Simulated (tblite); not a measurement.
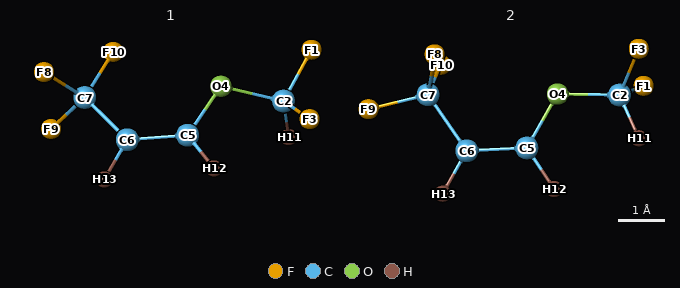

Two geometries of C$_{4}$H$_{3}$F$_{5}$O, drawn at one scale. One is the start of a relaxation, the other its converged end. Style: ball-and-stick. Shown from a free direction.

The calculation used tblite 0.8.0, GFN2-xTB geometry optimisation, gas phase. 

**Which geometry has the lower energy?**

Structure 2 is the relaxed one. The largest moves after the best rigid fit, 1.56 Å, are those of F3 and H11. Largest moves by element: F 1.56 Å, H 1.55 Å, C 0.50 Å, O 0.20 Å. Near-neighbour distances that change, for instance: C2–O4 1.428 → 1.359 Å, O4–C5 1.382 → 1.356 Å, C2–F3 1.358 → 1.336 Å, C6–H13 1.093 → 1.075 Å. Among the angles between lasting bonds that change: C5–C6–C7 128.6° → 122.3°, C2–O4–C5 112.9° → 118.6°, C5–C6–H13 118.0° → 121.6°. Among other motions, groups turn about C2–O4 by about 85°, C6–C7 by about 60°, O4–C5 by about 20°. Over 182 geometry steps the energy falls by 15.9 kJ/mol.

Timing: the GFN2-xTB geometry optimisation behind this (13 atoms in its input) needed 1.8 s of wall time on one thread of Arm Neoverse N1, with a peak memory of 0.18 GiB. The host was shared with other jobs.
